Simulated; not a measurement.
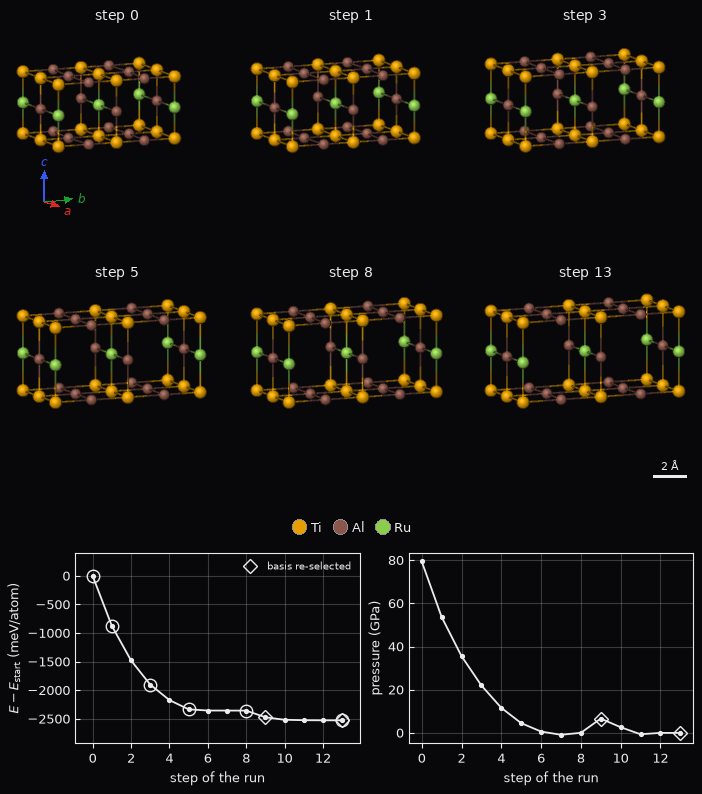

Frames of a relaxation of crystalline Ti2Al3Ru (a generated structure, set up in Cmmm) (coarse preliminary run), marked on the history of the run. A ball-and-stick model of the conventional cell (2 times the calculation's cell), seen slightly off an axis. Lengths and directions refer to the drawn axes.

Level of theory: DFT PBE, scalar-relativistic, plane waves, PAW.

The input:
```yaml
crystal:
  lattice:
    - [2.75034082, -3.95493517, 0.0]
    - [2.75034082, 3.95493517, 0.0]
    - [0.0, 0.0, 3.91091204]
  atoms:
    - { symbol: Ti, position: [0.5, 0.5, 0.0] }
    - { symbol: Ti, position: [0.0, 0.0, 0.0] }
    - { symbol: Al, position: [0.73915387, 0.26084613, 0.0] }
    - { symbol: Al, position: [0.26084613, 0.73915387, 0.0] }
    - { symbol: Al, position: [0.5, 0.5, 0.5] }
    - { symbol: Ru, position: [0.0, 0.0, 0.5] }
basis:
  ecutwfc: 420
kpoints:
  mp_grid: { grid: [4, 4, 4] }
hamiltonian:
  xc: pbe
scf:
  occupations: { method: gaussian, width: 0.1 }
  lower_state_search: "off"
output:
  forces: true
  stress: true
  eigenvalues: true
relax:
  adjacent_minimum: "off"
  f_tol: 0.04
  max_steps: 70
  cell: { stress_tol: 0.4 }
```

Launched with:
```bash
dft run input.yaml --threads 1 --pin off --max-ram 2560MiB --backend cpu --events-out ev --progress --plain --runs-dir out
```

Q: Describe the path.

A: The largest moves relative to the cell, 0.17 Å, are those of Al3 and Al4. Al4 goes along +b. Ti and Ru stay in place. The drawn cell changes as follows: a 5.501 → 4.966 Å (−9.7 %), b 7.910 → 10.611 Å (+34.1 %), c 3.911 → 5.020 Å (+28.4 %); the volume changes by +55.4 %. Among the contacts that change: Ti1–Al3 1.892 → 2.711 Å, Ti1–Al5 1.955 → 2.510 Å, Ti2–Ru6 1.955 → 2.510 Å, Ti2–Al3 2.063 → 2.594 Å. Among the angles between lasting bonds that change: Ti1–Al4–Al3 93.6° → 87.3°, Ti2–Al4–Al3 86.4° → 92.7°. The space group stays Cmmm (No. 65). Over 11 accepted moves (13 points after the start) the energy falls by 2527 meV per atom. Largest force component: 3.8 eV/Å at the start, 0.034 eV/Å at the end. Pressure: 79.43 GPa at the start and −0.02 GPa at the end. The SCF was repeated twice at an unchanged geometry on a basis and grid sized afresh for the cell, which shifted the energy by 116 meV per atom at most. The run took 69 s on 1 thread of Arm Neoverse V1, with other jobs on the host, peak memory 0.42 GiB. Energy changes below include the shifts from bases selected anew. From step 0 to 1: Al atoms move most (0.03 Å), volume +9.3 %, energy −874 meV per atom. From step 1 to 3: Al atoms move most (0.04 Å), volume +15.2 %, energy −1027 meV per atom. From step 3 to 5: Al atoms move most (0.04 Å), volume +9.4 %, energy −432 meV per atom. From step 5 to 8: Al atoms move most (0.02 Å), volume +2.8 %, energy −22.6 meV per atom. From step 8 to 13: Al atoms move most (0.03 Å), volume +9.9 %, energy −170 meV per atom.

```tsv
step	E − E(0), meV/atom	largest force component, eV/Å	pressure, GPa	volume, Å³/atom	note
0	0.00	3.8422	79.43	14.180	
1	-874.35	2.0945	53.69	15.493	
2	-1478.83	1.0338	35.55	16.689	
3	-1901.46	0.5463	21.95	17.840	
4	-2172.40	0.2540	11.60	18.880	
5	-2333.78	0.1234	4.50	19.510	
6	-2355.00	0.0598	0.61	19.933	
7	-2355.62	0.0323	-0.90	20.231	
8	-2356.34	0.0073	0.02	20.063	
9	-2472.73	0.0032	6.61	20.063	same geometry, new basis
10	-2516.63	0.0160	2.61	21.141	
11	-2523.86	0.0517	-0.65	22.329	
12	-2525.95	0.0340	-0.02	22.043	
13	-2526.63	0.0340	-0.02	22.043	same geometry, new basis
```

Limits of the set-up: the k-point mesh may be coarse for a cell with partly filled bands.
